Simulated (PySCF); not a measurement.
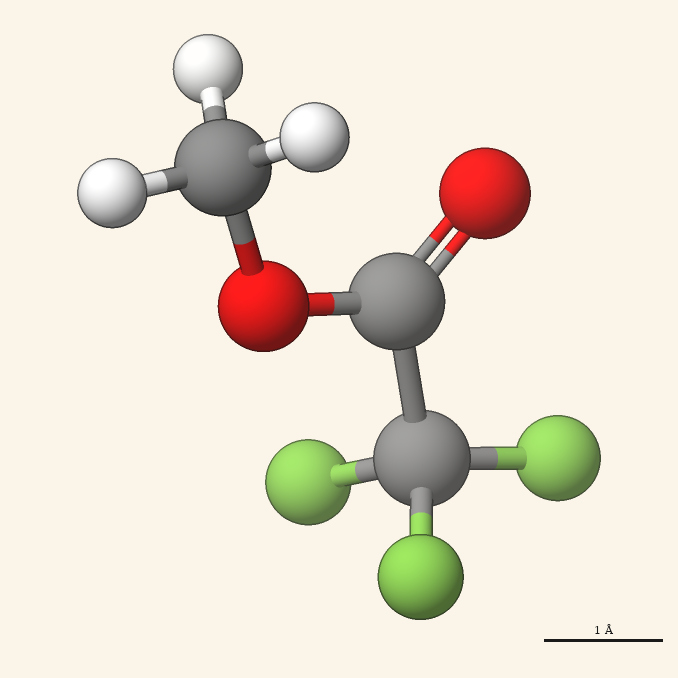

A ball-and-stick model of a molecule. Colours: carbon grey, oxygen red, fluorine green, hydrogen white.

The geometry was computed by an optimisation with PBE0-D3(BJ)/def2-SVP. No frequency run is at hand to confirm it as a minimum.

Describe the molecule.

It has 11 atoms: 3 carbon, 3 hydrogen, 3 fluorine and 2 oxygen (C3H3F3O2). SMILES: `COC(=O)C(F)(F)F`. It has no ring. Among its groups: ester, C–F bond. Coordination: 2 C tetrahedral; 1 O bent; 1 C trigonal planar.

The parts below concern this one geometry. Atoms keep their numbers from picture to picture.

### Dipole moment

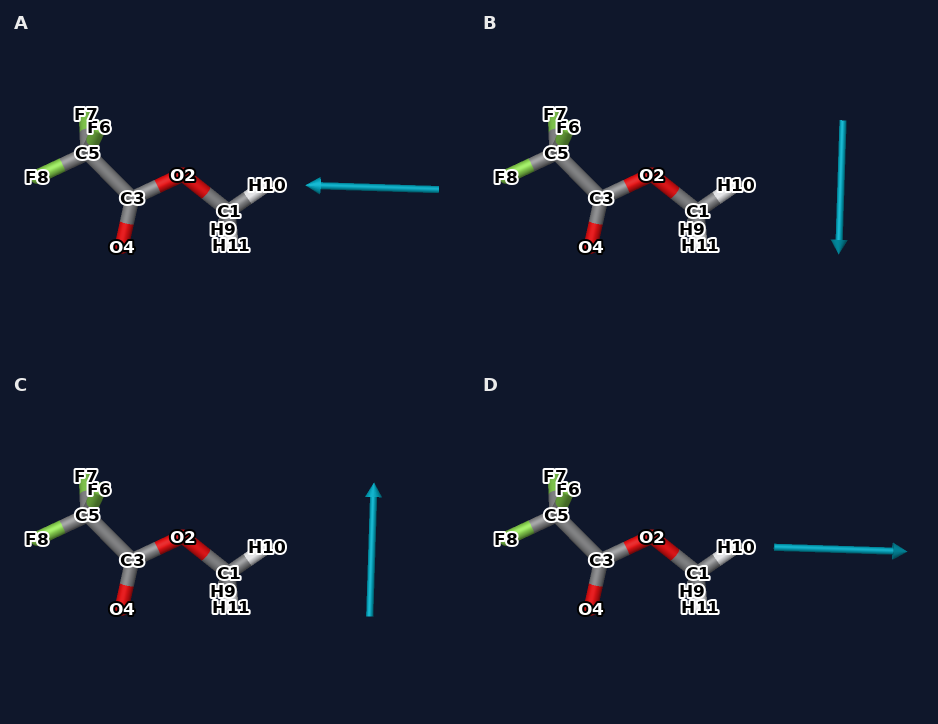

The same molecule four times, each with an arrow. No frequency run is at hand to confirm it as a minimum. Level of theory: PBE0/pcSseg-1, gas phase (PySCF 2.14.0).

Question: Which arrow points along the dipole moment, from the negative to the positive end?

Answer: D. The dipole moment is 2.94 D; it points from the side of F8 to the side of H10 (the outermost atoms at the two ends).

### NMR shielding

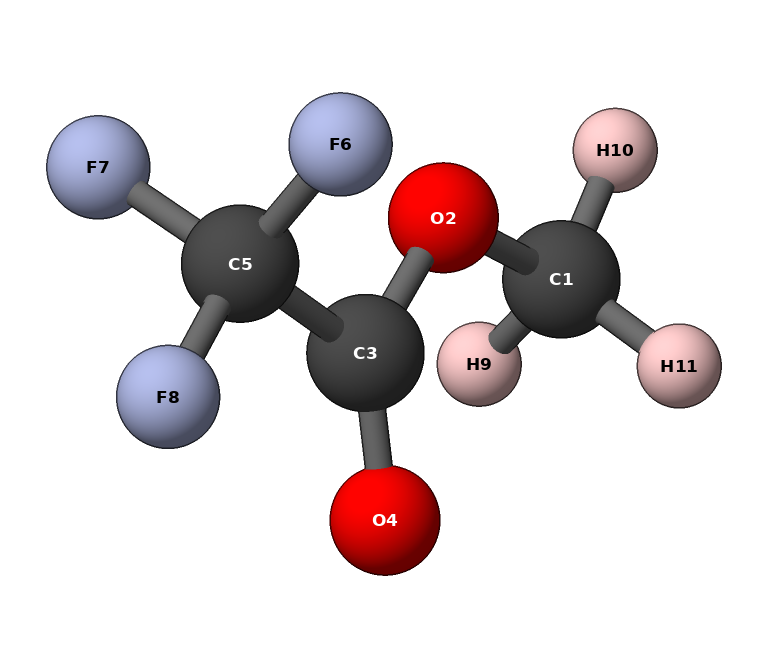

No frequency run is at hand to confirm it as a minimum. Level of theory: GIAO PBE0/6-311+G(2d,p) NMR shielding, non-relativistic, gas phase (PySCF 2.14.0). Principal shieldings σ11 ≤ σ22 ≤ σ33, span Ω = σ33 − σ11, skew κ = 3(σiso − σ22)/Ω.

Question: Which O atom has the most anisotropic shielding?

Answer: O4, with a span of 678 ppm.

Give the shielding tensors of the O atoms.

```
atom     σ11     σ22    σ33   σiso      Ω      κ
  O2   −33.1   235.5  253.3  151.9  286.4  −0.88
  O4  −349.5  −246.2  328.5  −89.1  678.0   0.70
```

Shieldings and span in ppm.

### Quadrupole coupling

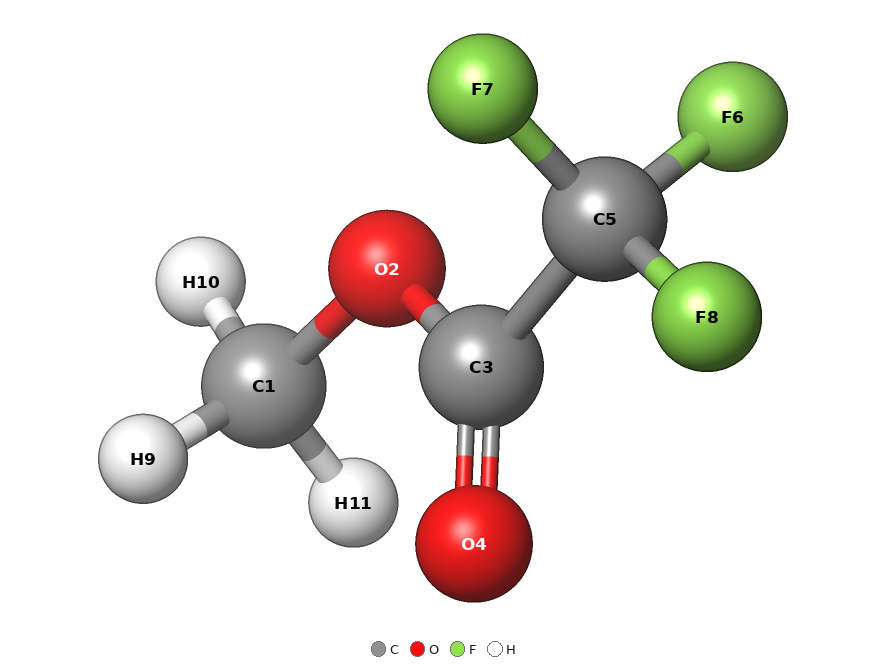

No frequency run is at hand to confirm it as a minimum. Electric field gradients from the ground-state density, PBE0/6-311+G(2d,p) (PySCF 2.14.0), non-relativistic apart from any core potentials.

Give the largest field-gradient component, the quadrupole coupling constant and the asymmetry for 17O at O2 (Q = −25.6 mb), 17O at O4 (Q = −25.6 mb), 2H at H9 (Q = 2.86 mb), 2H at H10 (Q = 2.86 mb), 2H at H11 (Q = 2.86 mb).

| atom | V_zz (a.u.) | e²qQ/h (MHz) | η |
| --- | --- | --- | --- |
| O2 | 1.642 | −9.88 | 0.32 |
| O4 | −1.619 | 9.74 | 0.29 |
| H9 | 0.285 | 0.192 | 0.10 |
| H10 | 0.293 | 0.197 | 0.09 |
| H11 | 0.286 | 0.192 | 0.10 |

Wall times with 11 atoms in the input: PBE0/pcSseg-1 NMR shielding, 11 s; PBE0/6-311+G(2d,p) NMR shielding, 23 s; PBE0-D3(BJ)/def2-SVP geometry optimisation, 38 s. They ran on one thread (processor not recorded). The times give a sense of scale, and aren't a controlled comparison.
